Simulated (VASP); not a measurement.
# Band-edge properties of CdBr2, part 3 of 8

The runs below take CdBr2 at its given cell and follow the band edges through several levels. The cell is generated by rule, not measured, and may not be a known phase.

VASP 6.6.1, plane waves and PAW; the level of theory is named at each step.

Still holding for the runs below: LASPH is switched on together with spin-orbit coupling, so the change from the scalar run holds both.

So far, least gap on mesh and path (eV): step 3 (bands on a dense mesh, PBE) 0.250; step 5 (bands with spin-orbit coupling, PBE, spin-orbit coupling) 0.230.

### Step 6. Effective masses with spin-orbit coupling

Level of this step: PBE, spin-orbit coupling; plane waves and PAW (Cd, Br); invented cell (VASP).

The masses are taken again with the coupling, at the edges of the step before.

The input, INCAR:

```
SYSTEM = CdBr2
PREC = Accurate
ENCUT = 400
EDIFF = 1E-08
NELM = 100
ISMEAR = 0
SIGMA = 0.02
LREAL = .FALSE.
ALGO = Normal
GGA = PE
LNONCOLLINEAR = .TRUE.
MAGMOM = 0 0 0 0 0 0 0 0 0
NBANDS = 38
GGA_COMPAT = .FALSE.
LASPH = .TRUE.
LSORBIT = .TRUE.
LORBIT = 11
LWAVE = .FALSE.
LCHARG = .FALSE.
KPAR = 4
```

The input, POSCAR:

```
CdBr2
1.0
    0.0000000000      3.4945900000      3.4945900000
    3.4945900000      0.0000000000      3.4945900000
    3.4945900000      3.4945900000      0.0000000000
Cd Br
1 2
Direct
    0.0000000000      0.0000000000      0.0000000000
    0.2500000000      0.2500000000      0.2500000000
    0.7500000000      0.7500000000      0.7500000000
```

The input, KPOINTS:

```
Automatic mesh
0
Gamma
8 8 8
0 0 0
```

The input, KPOINTS_OPT:

```
points round the band edges
26
Reciprocal
  0.5000000000   0.5000000000   0.0000000000 1
  0.0000000000   0.0000000000   0.0000000000 1
  0.5000000000   0.4955505498  -0.0044494502 1
  0.5000000000   0.5044494502   0.0044494502 1
  0.4955505498   0.5000000000  -0.0044494502 1
  0.5044494502   0.5000000000   0.0044494502 1
  0.4955505498   0.4955505498   0.0000000000 1
  0.5044494502   0.5044494502   0.0000000000 1
  0.5000000000   0.4833145618  -0.0166854382 1
  0.5000000000   0.5166854382   0.0166854382 1
  0.4833145618   0.5000000000  -0.0166854382 1
  0.5166854382   0.5000000000   0.0166854382 1
  0.4833145618   0.4833145618   0.0000000000 1
  0.5166854382   0.5166854382   0.0000000000 1
  0.0000000000  -0.0044494502  -0.0044494502 1
  0.0000000000   0.0044494502   0.0044494502 1
 -0.0044494502   0.0000000000  -0.0044494502 1
  0.0044494502   0.0000000000   0.0044494502 1
 -0.0044494502  -0.0044494502   0.0000000000 1
  0.0044494502   0.0044494502   0.0000000000 1
  0.0000000000  -0.0166854382  -0.0166854382 1
  0.0000000000   0.0166854382   0.0166854382 1
 -0.0166854382   0.0000000000  -0.0166854382 1
  0.0166854382   0.0000000000   0.0166854382 1
 -0.0166854382  -0.0166854382   0.0000000000 1
  0.0166854382   0.0166854382   0.0000000000 1
```

The projector-augmented-wave data sets are Cd and Br (PBE family, release 64).

Started as:

```sh
$ mpirun -np 4 vasp_ncl
```

The log of the run:

```text
[... set-up lines as in an earlier step ...]
 entering main loop
       N       E                     dE             d eps       ncg     rms          rms(c)
[... 12 cycles as in an earlier step ...]
DAV:  13    -0.585432403663E+01   -0.79656E-07   -0.31023E-06  2542   0.997E-03    0.176E-03
DAV:  14    -0.585432398350E+01    0.53134E-07   -0.10314E-07  2420   0.263E-03    0.938E-04
DAV:  15    -0.585432394011E+01    0.43384E-07   -0.22055E-08  2222   0.128E-03    0.435E-04
DAV:  16    -0.585432396078E+01   -0.20666E-07   -0.94744E-09  2028   0.488E-04    0.299E-04
DAV:  17    -0.585432396450E+01   -0.37187E-08   -0.29639E-09  1638   0.454E-04
   1 F= -.58543240E+01 E0= -.58543240E+01  d E =-.456771E-11  mag=    -0.0000    -0.0000    -0.0000
 Start KPOINTS_OPT (optional k-point list driver)
k-point batch [1-26\26]
       N       E                     dE             ncg
DAV:   1     0.822825216641E+03   -0.78056E+04     2008
DAV:   2    -0.314480024591E+04   -0.39676E+04     2356
DAV:   3    -0.343575403902E+04   -0.29095E+03     2176
DAV:   4    -0.343867444737E+04   -0.29204E+01     2352
DAV:   5    -0.343869963214E+04   -0.25185E-01     2246
DAV:   6    -0.343870005246E+04   -0.42032E-03     2278
DAV:   7    -0.343870006345E+04   -0.10985E-04     2298
DAV:   8    -0.343870006380E+04   -0.35749E-06     2304
DAV:   9    -0.343870006382E+04   -0.11486E-07     1780
DAV:  10    -0.343870006382E+04    0.20964E-09     1464
```

Run time: 1.7 min. Hardware: 4 MPI ranks of AMD EPYC 7R43, shared host; peak memory 1.4 GiB; 6.6 min of CPU time.

From OUTCAR (step 6):

```text
   NELECT =      26.0000    total number of electrons

 E-fermi :   0.9012

 k-point     1 :       0.0000    0.0000    0.0000
  band No.  band energies     occupation
    ...
     22      -0.5207      1.00000
     23       0.0136      1.00000
     24       0.0136      1.00000
     25       0.0136      1.00000
     26       0.0136      1.00000
     27       0.9796      0.00000
     28       0.9796      0.00000
     29       5.2814      0.00000
     30       5.2814      0.00000
     31       5.5739      0.00000
    ...

  Total        0.1200612      0.1200612      0.1200612     -0.0000000      0.0000000      0.0000000
  in kB        2.2536914      2.2536914      2.2536914     -0.0000000      0.0000000      0.0000000
  external PRESSURE =       2.2536914 kB  Pullay stress =       0.0000000 kB

 POSITION                                       TOTAL-FORCE (eV/Angst)
 -----------------------------------------------------------------------------------
      0.00000      0.00000      0.00000         0.000000     -0.000000     -0.000000
      1.74730      1.74730      1.74730         0.000000      0.000000      0.000000
      5.24188      5.24188      5.24188        -0.000000     -0.000000     -0.000000
 -----------------------------------------------------------------------------------
    total drift:                                0.000000     -0.000000     -0.000000

  FREE ENERGIE OF THE ION-ELECTRON SYSTEM (eV)
  ---------------------------------------------------
  free  energy   TOTEN  =        -5.8543239645 eV

  energy  without entropy=       -5.8543239645  energy(sigma->0) =       -5.85432396

 Spin-Orbit-Coupling matrix elements
 Ion:    1  E_soc:     -0.0490251
 Ion:    2  E_soc:     -0.0627132
 Ion:    3  E_soc:     -0.0627132

 magnetization (x)
# of ion       s       p       d       tot
------------------------------------------
    1        0.000   0.000  -0.000  -0.000
    2        0.000   0.000  -0.000   0.000
    3        0.000   0.000   0.000   0.000
--------------------------------------------------
tot          0.000   0.000  -0.000   0.000

 magnetization (y)
# of ion       s       p       d       tot
------------------------------------------
    1       -0.000   0.000   0.000   0.000
    2        0.000   0.000   0.000   0.000
    3        0.000   0.000   0.000   0.000
--------------------------------------------------
tot         -0.000   0.000   0.000   0.000

 magnetization (z)
# of ion       s       p       d       tot
------------------------------------------
    1       -0.000   0.000   0.000   0.000
    2       -0.000   0.000   0.000   0.000
    3       -0.000   0.000   0.000   0.000
--------------------------------------------------
tot         -0.000   0.000   0.000   0.000

[... 8 parts as in an earlier step ...]

[... 9 further parts left out ...]
```

This step gave:

* SCF cycles: 17
* Fermi energy: 0.9012 eV
* pressure: 0.2254 GPa

The spin moment in the PAW sphere vanishes on all atoms.

On-site spin-orbit energy by atom:

```
atom  on-site spin-orbit energy (eV)
 Cd1                         -0.0490
 Br2                         -0.0627
 Br3                         -0.0627
```

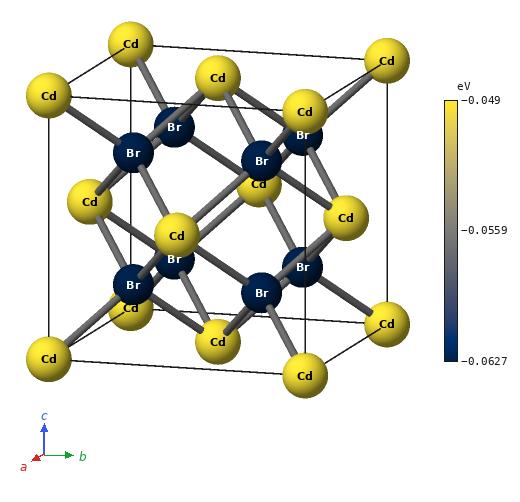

Atoms coloured by on-site spin-orbit energy. Some periodic images of atoms are drawn too.

Central differences; holes have negative curvature. Effective masses along the Cartesian axes:

```csv
edge,band from the gap,direction,step (Å⁻¹),mass (electron masses)
VBM,-1,x,0.008,-0.623
VBM,-2,x,0.008,-0.623
VBM,-3,x,0.008,-1.806
VBM,-4,x,0.008,-1.806
VBM,-1,y,0.008,-0.623
VBM,-2,y,0.008,-0.623
VBM,-3,y,0.008,-1.806
VBM,-4,y,0.008,-1.806
VBM,-1,z,0.008,-1.904
VBM,-2,z,0.008,-1.904
VBM,-3,z,0.008,-0.4298
VBM,-4,z,0.008,-0.4298
VBM,-1,x,0.03,-0.7036
VBM,-2,x,0.03,-0.7036
VBM,-3,x,0.03,-1.44
VBM,-4,x,0.03,-1.44
VBM,-1,y,0.03,-0.7036
VBM,-2,y,0.03,-0.7036
VBM,-3,y,0.03,-1.44
VBM,-4,y,0.03,-1.44
VBM,-1,z,0.03,-1.872
VBM,-2,z,0.03,-1.872
VBM,-3,z,0.03,-0.4323
VBM,-4,z,0.03,-0.4323
CBM,1,x,0.008,0.1061
CBM,2,x,0.008,0.1061
CBM,1,y,0.008,0.1061
CBM,2,y,0.008,0.1061
CBM,1,z,0.008,0.1061
CBM,2,z,0.008,0.1061
CBM,1,x,0.03,0.1096
CBM,2,x,0.03,0.1096
CBM,1,y,0.03,0.1096
CBM,2,y,0.03,0.1096
CBM,1,z,0.03,0.1096
CBM,2,z,0.03,0.1096
```

(Part 3 of 8 ends here.)

[Lines on the potential files, build, host, timing and source positions are cut from VASP's logs without a mark.]

[Logs are printed without paths, hosts, clocks, repeated set-up lines and the standing remarks that a program may print on its own settings, such as how far it seeks lower states.]

[Hosts, paths, dates, database ids (printed as entryN), source tags and the programs' standing remarks are cut or masked in the printed files.]

[In band tables of VASP the shares of atoms and orbitals are scaled to a sum of 1 inside the atoms' spheres.]
